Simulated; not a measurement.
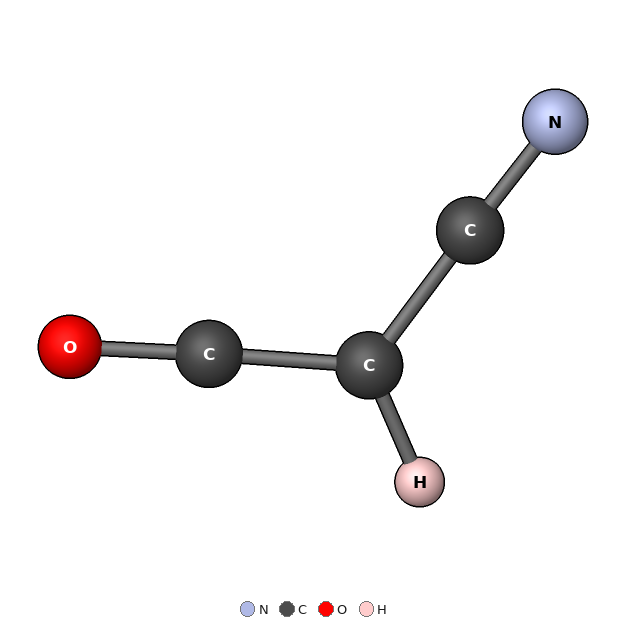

The picture shows a molecular structure as a ball-and-stick model.

The geometry was computed by an optimisation with PBE0-D4/def2-TZVP.

Describe the molecule.

It has 6 atoms: 3 carbon, 1 hydrogen, 1 nitrogen and 1 oxygen (C3HNO). Its SMILES string is `N#CC=C=O`. It has no ring. Among its groups: nitrile. The point group is Cs. All atoms lie on one plane. Coordination: 2 C linear; 1 C trigonal planar.

Timing: the PBE0-D4/def2-TZVP relaxation behind this (6 atoms in its input) needed 11 s of wall time on 4 threads of Arm Neoverse V1. The host was shared, so the time is rough. The program was a development build.
